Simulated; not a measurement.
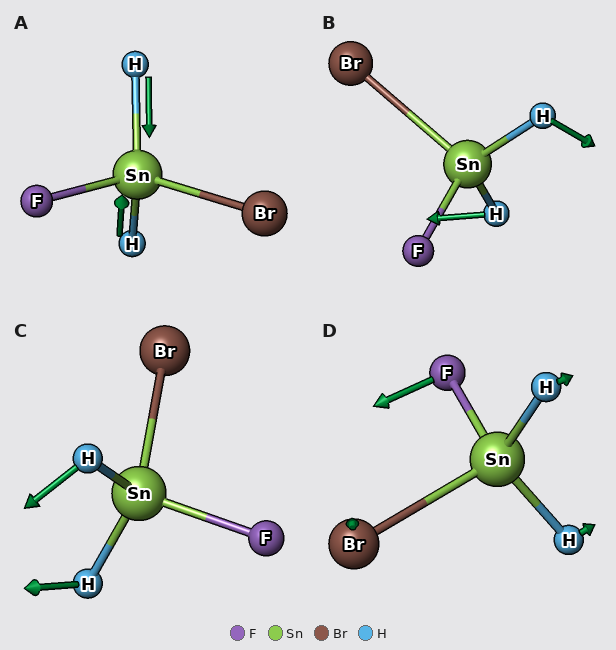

4 normal modes of one molecule or complex, as arrows. Harmonic vibrations computed with RKS PBE0-D4/def2-TZVP, core potentials on Sn at a stationary point of the same level.

### Match the panels to the wavenumbers 131 cm⁻¹, 426 cm⁻¹, 667 cm⁻¹, 1983 cm⁻¹.

A: 1983 cm⁻¹, in-phase stretching of 2 Sn–H bonds
B: 426 cm⁻¹, Br–Sn–H bending
C: 667 cm⁻¹, H–Sn–H bending
D: 131 cm⁻¹, Br–Sn–F bending

Timing: the PBE0-D4/def2-TZVP vibrational analysis behind this (5 atoms in its input) took 42 s of wall time on 2 threads of AMD EPYC 7R13. The host was shared, and the program was a development build.
